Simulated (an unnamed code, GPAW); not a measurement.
# 1T-SbSBr under 1T-SrClBr, AA' in an electric field

Aim: the dipole that a field along the normal induces in 1T-SbSBr under 1T-SrClBr, AA'.

Calculated with GPAW 26.7.0 and the unnamed code; unnamed-code plane waves; layer without images along its normal, relaxation of atoms and in-plane cell, with D3(BJ) dispersion, in the first sound run; inputs show where later runs differ.

**1. Set-up**

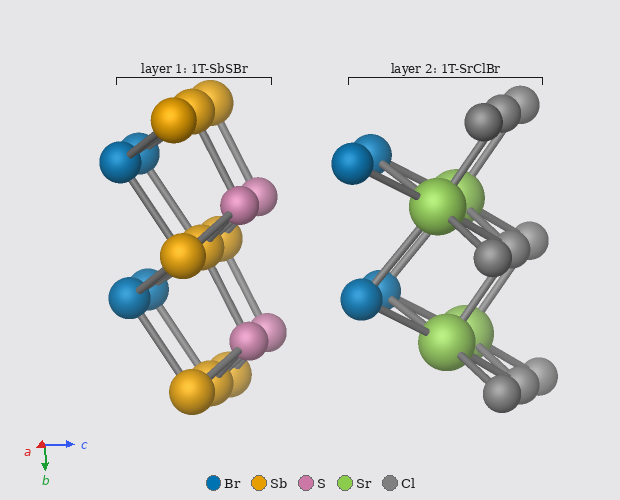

The starting structure, seen from the side, with the c axis across the page (bromine blue, antimony orange, sulfur pink, strontium green, chlorine grey). 2×2×1 cells are drawn. Bonds to atoms that aren't drawn are left out. Some periodic images of atoms are drawn too.

The cell holds 6 atoms: 2 Br, 1 Sb, 1 S, 1 Sr and 1 Cl. Its edges and angles: a = 4.095 Å, b = 4.095 Å, c = 25.472 Å, α = 90.0°, β = 90.0°, γ = 120.0°. Regions: layer 1: 1T-SbSBr, 3 atoms (1 Br, 1 Sb and 1 S); layer 2: 1T-SrClBr, 3 atoms (1 Br, 1 Sr and 1 Cl). Vacuum lies along c.

**2. Relaxation**

Forces are removed first; all later runs use this geometry.

Contents of input.yaml:

```yaml
crystal:
  lattice:
    - [4.0947075, 0.0, 0.0]
    - [-2.04735375, 3.5461207161, 0.0]
    - [0.0, 0.0, 25.4718764251]
  atoms:
    - { symbol: Br, position: [0.6666666667, 0.3333333333, 0.3140718754] }
    - { symbol: Sb, position: [0.0, 0.0, 0.3765451376] }
    - { symbol: S, position: [0.3333333333, 0.6666666667, 0.4240658986] }
    - { symbol: Br, position: [0.6666666667, 0.3333333333, 0.5457687504] }
    - { symbol: Sr, position: [0.3333333333, 0.6666666667, 0.6217519288] }
    - { symbol: Cl, position: [0.0, 0.0, 0.6859281246] }
  periodic: [true, true, false]
kpoints:
  mp_grid: { grid: [9, 9, 1] }
hamiltonian:
  xc: pbe
  dispersion: d3bj
scf:
  occupations: { method: fermi_dirac, width: 0.05 }
relax:
  f_tol: 0.01
  max_steps: 90
  cell: {}
```

Run with:

```
$ dft run input.yaml --threads 4 --pin off --max-ram 8192MiB --backend cpu --events-out ev --progress --plain --runs-dir out
```

Numbers of over 12 decimals in the logs are rounded to 6 here.

The program printed:

```text
Warning: crystal.periodic: the lattice vector that does not repeat stood 0.000° off the slab's normal, 25.472 Å along it as the deck builds it. The run solves the slab on a vector along the normal, 42.744 Å long, with every atom where it was (on the deck's vector they left 16.00 Å outside them, and the widest stretch free of ions among them is 3.10 Å). A fractional position that the run reports is one of the run's ce [...]
crystal.periodic: the lattice vector that does not repeat stood 0.000° off the slab's normal, 25.472 Å along it as the deck builds it. The run solves the slab on a vector along the normal, 42.744 Å long, with every atom where it was (on the deck's vector they left 16.00 Å outside them, and the widest stretch free of ions among them is 3.10 Å). A fractional position that the run reports is one of the run's cell, which [...]
Engine: dft, x86_64-unknown-linux-gnu
Pseudopotentials: kind: paw
Pseudopotential: Br, paw, valence charge 7, recommended cutoff 420 eV (normal), Br.paw
Pseudopotential: Sb, paw, valence charge 15, recommended cutoff 420 eV (normal), Sb.paw
Pseudopotential: S, paw, valence charge 6, recommended cutoff 420 eV (normal), S.paw
Pseudopotential: Sr, paw, valence charge 10, recommended cutoff 420 eV (normal), Sr.paw
Pseudopotential: Cl, paw, valence charge 7, recommended cutoff 420 eV (normal), Cl.paw
Functional definition: PBE
  parameter kappa = 0.804
  parameter beta = 0.066725
  exchange = pbe_x(kappa = kappa, mu = beta*pi^2/3)
  correlation = pbe_c(beta = beta)
Crystal: 6 atoms, lattice volume = 620.653 Å³
Basis set: ecut = 420 eV, 12059 PW (Γ), exchange–correlation on 60×60×576 points (8 copies of the dense FFT grid, shifted against one another)
Bands: 32, of which v1, the nominal top of the filled ones, is band 26 counted from 1 (25 counted from 0)
Symmetry: 6 space group operations
Space group: P3m1 (ITA 156), of the structure as read, at distance tolerance 8.5e-5 Å
k-points: 12 of 81 (time reversal used)
Non-local potential: Br, projectors of the file, l = 0: 2, l = 1: 2, l = 2: 2
Non-local potential: Sb, projectors of the file, l = 0: 2, l = 1: 2, l = 2: 2, l = 3: 2
Non-local potential: S, projectors of the file, l = 0: 2, l = 1: 2, l = 2: 2
Non-local potential: Sr, projectors of the file, l = 0: 3, l = 1: 2, l = 2: 2
Non-local potential: Cl, projectors of the file, l = 0: 2, l = 1: 2, l = 2: 2
PAW form: soft (Blöchl's): semilocal exchange-correlation on the pseudo side does not see the compensation charge
PAW one-centre angular grid: Br, 110 points (default); XC on 64 Gauss nodes
PAW one-centre angular grid: Sb, 590 points (default); XC on 64 Gauss nodes
PAW one-centre angular grid: S, 110 points (default); XC on 64 Gauss nodes
PAW one-centre angular grid: Sr, 110 points (default); XC on 64 Gauss nodes
PAW one-centre angular grid: Cl, 110 points (default); XC on 64 Gauss nodes
Initial density: superposition of atomic densities (neutral atoms: chi_scale 0, normalization atom), corrected by the library's trained network
Initial wavefunctions: pseudopotential atomic-orbital guess
Functional: x = pbe(κ = 0.804, μ = 0.219515), c = pbe(β = 0.066725)
SCF iter   1: F=—  HF=-17585.454052 eV  |F-HF|=—  |Δ(HF+E_count)|=         —  Δρ=8.31e-4  dr2=2.64e-2  ethr=1.77e-3  ⟨swp⟩=21.2  Hψ=3519  notcnv=0  defer=1
preconditioner: auto → Resta (q_TF=auto, 1.805 Å⁻¹)  ε∞=1.7  [insulator: Δε(μ)=0.726 eV  Ē_g=11.207 eV  σ=0.050 eV  W_gap=1.00  n_scr=54 (ndim 8)  ℏωp=9.4 eV  f_vac=0.698  D(μ)=0.00/eV (n_scr^D=0)  ε∞_Penn≈1.7  vacuum switching on, ρ_ref=9.1e-3 e/Å³]
SCF iter   2: F=—  HF=-17585.458740 eV  |F-HF|=—  |Δ(HF+E_count)|=   4.69e-3  Δρ=9.82e-4  dr2=4.24e-2  ethr=5.07e-5  ⟨swp⟩=4.0  Hψ=1162  notcnv=0  defer=13
SCF iter   3: F=—  HF=-17585.455676 eV  |F-HF|=—  |Δ(HF+E_count)|=   3.06e-3  Δρ=5.32e-4  dr2=1.12e-2  ethr=5.07e-5  ⟨swp⟩=2.6  Hψ=540  notcnv=0  defer=13
SCF iter   4: F=—  HF=-17585.454895 eV  |F-HF|=—  |Δ(HF+E_count)|=   7.81e-4  Δρ=1.91e-4  dr2=6.89e-4  ethr=2.16e-5  ⟨swp⟩=1.8  Hψ=417  notcnv=0  defer=13
SCF iter   5: F=—  HF=-17585.455088 eV  |F-HF|=—  |Δ(HF+E_count)|=   1.93e-4  Δρ=6.28e-5  dr2=3.47e-5  ethr=1.33e-6  ⟨swp⟩=3.1  Hψ=678  notcnv=0  defer=13
SCF iter   6: F=—  HF=-17585.455270 eV  |F-HF|=—  |Δ(HF+E_count)|=   1.82e-4  Δρ=2.28e-5  dr2=9.48e-6  ethr=6.68e-8  ⟨swp⟩=2.8  Hψ=788  notcnv=0  defer=13
SCF iter   7: F=—  HF=-17585.455270 eV  |F-HF|=—  |Δ(HF+E_count)|=   3.95e-7  Δρ=7.64e-6  dr2=6.55e-7  ethr=1.82e-8  ⟨swp⟩=3.0  Hψ=693  notcnv=0  defer=13
SCF iter   8: F=-17585.455270 eV  HF=-17585.455270 eV  |F-HF|=1.28e-8  |Δ(HF+E_count)|=   4.52e-8  Δρ=2.30e-6  dr2=6.28e-8  ethr=1.92e-10  ⟨swp⟩=5.6  Hψ=2308  notcnv=0
SCF 1 converged in 8 iterations: F = -17585.455270 eV  dr2 = 6.28e-8
  greatest PAW one-centre occupation: 0.996 electrons in one spin orbital (limit 2), on the Sb atom at site 1 (counted from 0), in its partial waves of l = 2
relax step   1: F+E_penalty+E_count = -17585.45526967 eV  Δ(F+E_penalty+E_count) = +0.000e0 eV  max|allowed force component| = 1.459e0 eV/Å  Δτ_max = 0.0000 Å  P = +2.827 N/m  Ω = 620.653 Å³  fix = [c, alpha, beta]  reactions: c +0.000 N/m  (8 SCF iters, dr2 threshold 1.00e-7 eV, accepted)
Crystal: 6 atoms, lattice volume = 626.771 Å³
Basis set: ecut = 420 eV, 12095 PW (Γ), exchange–correlation on 60×60×576 points (8 copies of the dense FFT grid, shifted against one another)
Initial density: handed on by an earlier stage of this run
Initial wavefunctions: those handed on with the density
iter 1 solved again at ethr=7.16e-4 eV; its pass at ethr=3.10e-3 eV (dr2=3.72e-1 eV) is discarded
SCF iter   1: F=—  HF=-17585.780035 eV  |F-HF|=—  |Δ(HF+E_count)|=         —  Δρ=2.77e-3  dr2=3.99e-1  ethr=7.16e-4  ⟨swp⟩=1.9  Hψ=2857  notcnv=0
eigensolver tolerance schedule calibrated: the retry pair's looser diagonalisation under-reported the residual by θ = 0.07 (0.10/decade); ethr = c·dr2/N_el runs at the constant in force after the calibration composes with the one it found (an armed cap, an earlier calibration), c = 9.2e-2
preconditioner: auto → Resta (q_TF=auto, 1.802 Å⁻¹)  ε∞=1.7  [insulator: Δε(μ)=1.114 eV  Ē_g=11.046 eV  σ=0.050 eV  W_gap=1.00  n_scr=54 (ndim 8)  ℏωp=9.4 eV  f_vac=0.695  D(μ)=0.00/eV (n_scr^D=0)  ε∞_Penn≈1.7  vacuum switching on, ρ_ref=8.8e-3 e/Å³]
SCF iter   2: F=—  HF=-17585.874536 eV  |F-HF|=—  |Δ(HF+E_count)|=   9.45e-2  Δρ=5.38e-3  dr2=1.57e0  ethr=7.05e-4  ⟨swp⟩=4.5  Hψ=893  notcnv=0  defer=5  recentre
[...]
Crystal: 6 atoms, lattice volume = 631.997 Å³
Basis set: ecut = 420 eV, 12203 PW (Γ), exchange–correlation on 60×60×576 points (8 copies of the dense FFT grid, shifted against one another)
iter 1 solved again at ethr=3.14e-5 eV; its pass at ethr=3.10e-3 eV (dr2=1.63e-2 eV) is discarded
SCF iter   1: F=—  HF=-17585.740554 eV  |F-HF|=—  |Δ(HF+E_count)|=         —  Δρ=1.24e-3  dr2=1.83e-2  ethr=3.14e-5  ⟨swp⟩=2.9  Hψ=3039  notcnv=0
preconditioner: auto → Resta (q_TF=auto, 1.799 Å⁻¹)  ε∞=1.7  [insulator: Δε(μ)=1.205 eV  Ē_g=11.018 eV  σ=0.050 eV  W_gap=1.00  n_scr=54 (ndim 8)  ℏωp=9.3 eV  f_vac=0.699  D(μ)=0.00/eV (n_scr^D=0)  ε∞_Penn≈1.7  vacuum switching on, ρ_ref=8.8e-3 e/Å³]
SCF iter   2: F=—  HF=-17585.737012 eV  |F-HF|=—  |Δ(HF+E_count)|=   3.54e-3  Δρ=6.42e-4  dr2=2.83e-3  ethr=3.14e-5  ⟨swp⟩=2.9  Hψ=654  notcnv=0
SCF iter   3: F=—  HF=-17585.737547 eV  |F-HF|=—  |Δ(HF+E_count)|=   5.34e-4  Δρ=3.85e-4  dr2=6.75e-3  ethr=5.44e-6  ⟨swp⟩=2.8  Hψ=692  notcnv=0  recentre
SCF iter   4: F=—  HF=-17585.737029 eV  |F-HF|=—  |Δ(HF+E_count)|=   5.18e-4  Δρ=2.71e-4  dr2=1.26e-3  ethr=5.44e-6  ⟨swp⟩=2.2  Hψ=486  notcnv=0
SCF iter   5: F=—  HF=-17585.736981 eV  |F-HF|=—  |Δ(HF+E_count)|=   4.82e-5  Δρ=4.00e-5  dr2=7.69e-6  ethr=2.41e-6  ⟨swp⟩=1.7  Hψ=485  notcnv=0
SCF iter   6: F=—  HF=-17585.737156 eV  |F-HF|=—  |Δ(HF+E_count)|=   1.75e-4  Δρ=2.32e-5  dr2=3.82e-6  ethr=1.48e-8  ⟨swp⟩=3.2  Hψ=913  notcnv=0
SCF iter   7: F=-17585.737156 eV  HF=-17585.737156 eV  |F-HF|=9.51e-8  |Δ(HF+E_count)|=   6.52e-8  Δρ=4.12e-6  dr2=2.17e-7  ethr=1.15e-9  ⟨swp⟩=5.0  Hψ=2107  notcnv=0
SCF 3 converged in 7 iterations: F = -17585.737156 eV  dr2 = 2.17e-7
relax step   3: F+E_penalty+E_count = -17585.73715576 eV  Δ(F+E_penalty+E_count) = -1.018e-2 eV  max|allowed force component| = 4.944e-2 eV/Å  Δτ_max = 0.0986 Å  P = +0.324 N/m  Ω = 631.997 Å³  energy of the carried Pulay correction = -2.418e-4 eV  fix = [c, alpha, beta]  reactions: c +0.000 N/m  (7 SCF iters, dr2 threshold 6.00e-7 eV, accepted)
[...]
relax step   4: F+E_penalty+E_count = -17585.73840374 eV  Δ(F+E_penalty+E_count) = -1.248e-3 eV  max|allowed force component| = 1.486e-2 eV/Å  Δτ_max = 0.0294 Å  P = +0.146 N/m  Ω = 634.599 Å³  energy of the carried Pulay correction = -2.966e-4 eV  fix = [c, alpha, beta]  reactions: c +0.000 N/m  (7 SCF iters, dr2 threshold 1.53e-7 eV, accepted)
[...]
relax step   5: F+E_penalty+E_count = -17585.73856575 eV  Δ(F+E_penalty+E_count) = -1.620e-4 eV  max|allowed force component| = 4.121e-3 eV/Å  Δτ_max = 0.0057 Å  P = -0.016 N/m  Ω = 637.047 Å³  energy of the carried Pulay correction = -3.480e-4 eV  fix = [c, alpha, beta]  reactions: c -0.000 N/m  (7 SCF iters, dr2 threshold 1.40e-8 eV, accepted)
Initial wavefunctions: pseudopotential atomic-orbital guess (no wavefunctions were taken with the density)
iter 1 solved again at ethr=2.25e-6 eV; its pass at ethr=3.10e-3 eV (dr2=1.17e-3 eV) is discarded
SCF iter   1: F=—  HF=-17585.739056 eV  |F-HF|=—  |Δ(HF+E_count)|=         —  Δρ=8.91e-6  dr2=8.92e-8  ethr=2.25e-6  ⟨swp⟩=5.2  Hψ=5119  notcnv=0
eigensolver tolerance schedule: the retry pair's looser diagonalisation over-reported the residual by 13113.15 of it (diagonalisation noise at an unbounded share of the residual, at the tolerance the schedule requests for it); recorded, not acted on — ethr = c·dr2/N_el stays at c = 1.0e-1
preconditioner: auto → Resta (q_TF=auto, 1.797 Å⁻¹)  ε∞=1.7  [insulator: Δε(μ)=1.205 eV  Ē_g=11.006 eV  σ=0.050 eV  W_gap=1.00  n_scr=54 (ndim 8)  ℏωp=9.3 eV  f_vac=0.700  D(μ)=0.00/eV (n_scr^D=0)  ε∞_Penn≈1.7  vacuum switching on, ρ_ref=8.8e-3 e/Å³]
SCF iter   2: F=—  HF=-17585.738867 eV  |F-HF|=—  |Δ(HF+E_count)|=   1.89e-4  Δρ=4.48e-6  dr2=3.95e-8  ethr=1.72e-10  ⟨swp⟩=6.0  Hψ=1640  notcnv=0
SCF iter   3: F=—  HF=-17585.738874 eV  |F-HF|=—  |Δ(HF+E_count)|=   7.32e-6  Δρ=2.44e-6  dr2=1.32e-8  ethr=7.60e-11  ⟨swp⟩=2.5  Hψ=622  notcnv=0
SCF iter   4: F=—  HF=-17585.738878 eV  |F-HF|=—  |Δ(HF+E_count)|=   4.22e-6  Δρ=1.42e-6  dr2=6.19e-8  ethr=2.53e-11  ⟨swp⟩=3.5  Hψ=851  notcnv=0  recentre
SCF iter   5: F=—  HF=-17585.738878 eV  |F-HF|=—  |Δ(HF+E_count)|=   1.99e-8  Δρ=9.57e-7  dr2=3.63e-9  ethr=2.53e-11  ⟨swp⟩=2.2  Hψ=517  notcnv=0
SCF iter   6: F=—  HF=-17585.738880 eV  |F-HF|=—  |Δ(HF+E_count)|=   1.34e-6  Δρ=1.97e-7  dr2=1.52e-10  ethr=6.99e-12  ⟨swp⟩=2.7  Hψ=598  notcnv=0
SCF iter   7: F=-17585.738880 eV  HF=-17585.738880 eV  |F-HF|=5.48e-9  |Δ(HF+E_count)|=   1.24e-7  Δρ=4.49e-8  dr2=8.01e-12  ethr=1.00e-12  ⟨swp⟩=8.8  Hψ=2923  notcnv=0
SCF 6 converged in 7 iterations: F = -17585.738880 eV  dr2 = 8.01e-12
relax step   6: F+E_penalty+E_count = -17585.73887971 eV  Δ(F+E_penalty+E_count) = -3.140e-4 eV  max|allowed force component| = 4.181e-3 eV/Å  Δτ_max = 0.0000 Å  P = -0.018 N/m  Ω = 637.047 Å³  fix = [c, alpha, beta]  reactions: c -0.000 N/m  stress off target by 1.78e-2 N/m on what of the cell is left free  SCF on the basis re-selected at this cell (its energy is not comparable with the rows above)  (7 SCF iters)
basis re-selected at this cell: Δ(F+E_penalty+E_count) = -3.140e-4 eV, ΔP = -0.002 N/m vs the last step (what re-selecting the basis moved, of the pressure what is left beyond the Pulay correction that the steps carried, after the strain that the cell walked since its last selection, with what the two solves' SCF thresholds leave and, on support functions, any second-order correction that the steps lacked; it is no m [...]
SCF converged after 7 iterations
Free energy (F): -17585.738880 eV
Harris-Foulkes:  -17585.738880 eV  (|F-HF|=5.48e-9)
Internal energy: -17585.738879 eV  (E = F + TS)
E sigma→0 (E₀):  -17585.738879 eV
Entropy (-TS):   -0.000001 eV (-0.000 meV/atom)
Fermi energy:    -5.582169 eV
--- Per-component energies (eV) ---
  E_band       = -958.482605
  E_kinetic    = 985.048919
  E_local      = -116494.426304  (includes V_loc(G=0)·N_el)
  E_nonlocal   = 760.372718
  E_hartree    = 57510.142151
  E_xc         = -1044.934820
  E_vxc        = -674.461267  (∫ρ·V_xc dr)
  E_paw        = -13020.258889  (= ΣΔE_a)
  E_vpaw       = -555.301335  (= ΣTr[D̂ρ^β])
  E_aug_tail   = 0.000088  (compensation charges beyond the density's cutoff)
  E_ewald      = 53719.656382
  E_disp       = -1.339124  (pairwise vdW)
  E_smearing   = -0.000001  (= −TS)
  E_closure    = 0.000000  (closes the sum)
  Σ components = -17585.738880   (vs F -17585.738880, Δ=0.00e0)
--- Forces (eV/Å), atoms counted from 1 ---
  atom   1  Br    -0.00000000    -0.00000000    -0.00203000
  atom   2  Sb    -0.00000000    -0.00000000     0.00418071
  atom   3  S      0.00000000     0.00000000     0.00107906
  atom   4  Br     0.00000000     0.00000000    -0.00180916
  atom   5  Sr    -0.00000000    -0.00000000    -0.00058960
  atom   6  Cl    -0.00000000    -0.00000000    -0.00083138
  max |Σ_I F_I| component: 3.74e-7 eV/Å
--- 2D stress c σ (N/m, compression-positive) ---
       -0.017793       0.000000       0.000000
        0.000000      -0.017793       0.000000
        0.000000       0.000000      -0.000000
  P = ½ c Tr σ = -0.0178 N/m
--- Relaxed structure (5 steps of the walk, 5 accepted, 1 SCFs on fresh bases) ---
  F+E_penalty+E_count = -17585.73887971 eV   max|allowed force component| = 4.181e-3 eV/Å   (the final SCF, on the basis selected at the relaxed cell)
  cell:  # Å, volume = 637.0472 Å³
    - [4.148434, 0.0, 0]
    - [-2.074217, 3.592649, 0]
    - [0, 0, 42.743753]
  atoms:
    - { symbol: Br, position: [0.666667, 0.333333, 0.184482] }
    - { symbol: Sb, position: [5.096320325994445e-18, 0, 0.227689] }
    - { symbol: S, position: [0.333333, 0.666667, 0.257525] }
    - { symbol: Br, position: [0.666667, 0.333333, 0.326424] }
    - { symbol: Sr, position: [0.333333, 0.666667, 0.368201] }
    - { symbol: Cl, position: [-6.659391869263197e-18, 0, 0.404449] }
```

Run time: 20 s. Hardware: 4 threads of Intel Xeon 6975P-C (Granite Rapids), shared host; peak memory 1.1 GiB.

Relaxation path:

| step | energy less that of the first step (eV) | largest force component (eV/Å) | volume (Å³) |
| --- | --- | --- | --- |
| 1 | 0.0000 | 1.4589 | 620.65 |
| 2 | -0.2717 | 0.1540 | 626.77 |
| 3 | -0.2819 | 0.0494 | 632.00 |
| 4 | -0.2831 | 0.0149 | 634.60 |
| 5 | -0.2833 | 0.0041 | 637.05 |
| 6* | -0.2836 | 0.0042 | 637.05 |

Relaxation steps marked * repeat the geometry before them on a plane-wave basis chosen anew for their cell, so energy and pressure can jump there.

The run keeps the 6 symmetry operations that it works with, so distortions that break them were not tested.

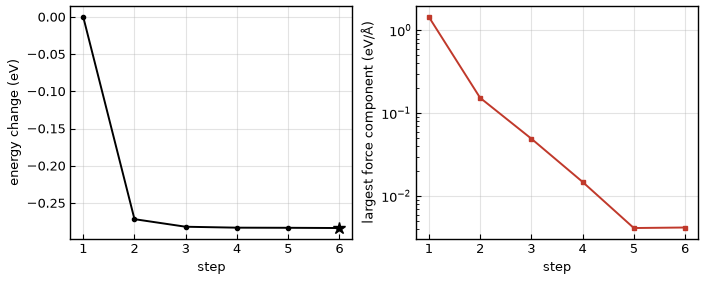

Energy and largest force along the relaxation. Stars mark steps on a basis chosen anew.

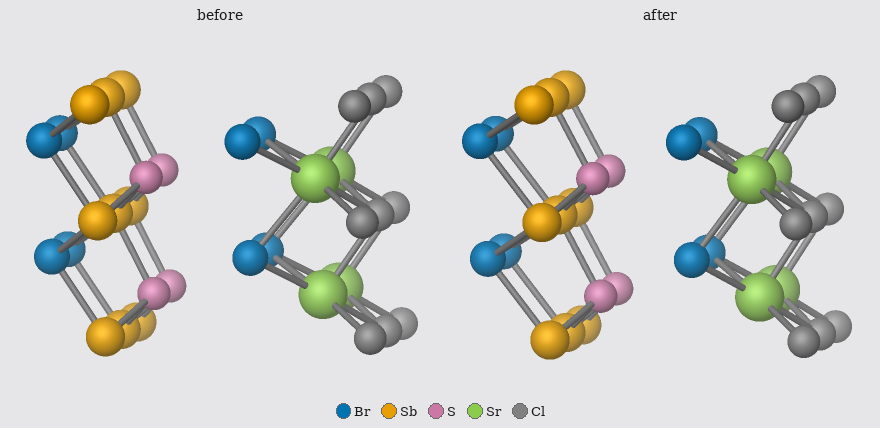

The structure before and after the relaxation, drawn at the same scale. Bonds to atoms that aren't drawn are left out.

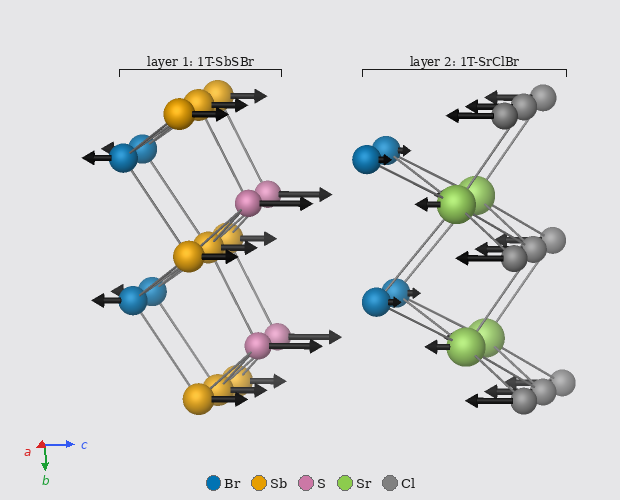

Displacements in the relaxation, exaggerated, measured against the changing cell; the longest in the cell stands for 0.21 Å. Bonds to atoms that aren't drawn are left out. 2×2×1 cells are drawn. Some periodic images of atoms are drawn too.

| cell as run | before | after | change |
| --- | --- | --- | --- |
| a (Å) | 4.095 | 4.148 | +1.3 % |
| b (Å) | 4.095 | 4.148 | +1.3 % |

The atoms that moved most (Å, along periodic axes as changes of fractional coordinates times the final cell, across vacuum about the mean position):

| atom | dx | dy | dz | length |
| --- | --- | --- | --- | --- |
| S3 | 0.000 | 0.000 | 0.206 | 0.206 |
| Cl6 | 0.000 | 0.000 | -0.184 | 0.184 |
| Sb2 | 0.000 | 0.000 | 0.141 | 0.141 |
| Br1 | 0.000 | 0.000 | -0.115 | 0.115 |
| Sr5 | 0.000 | 0.000 | -0.099 | 0.099 |
| Br4 | 0.000 | 0.000 | 0.051 | 0.051 |

The relaxed structure:

```xyz
6
Lattice="4.1484 0.0000 0.0000 -2.0742 3.5926 0.0000 0.0000 0.0000 42.7438" Properties=species:S:1:pos:R:3
Br    2.0742    1.1975    7.8855
Sb    0.0000    0.0000    9.7323
S     0.0000    2.3951   11.0076
Br    2.0742    1.1975   13.9526
Sr    0.0000    2.3951   15.7383
Cl    0.0000    0.0000   17.2877
```

Numbers from this step:

```yaml
free_energy: -17585.7389 eV
gap_by_band_count: 1.205 eV
symmetry_operations: 6
```

The relaxation lowered the energy of the cell by 0.284 eV.

(Part 1 of 3 ends here.)

[Logs are printed without paths, hosts, clocks, repeated set-up lines and the standing remarks that a program may print on its own settings, such as how far it seeks lower states.]

[Hosts, paths, dates, database ids (printed as entryN), source tags and the programs' standing remarks are cut or masked in the printed files.]
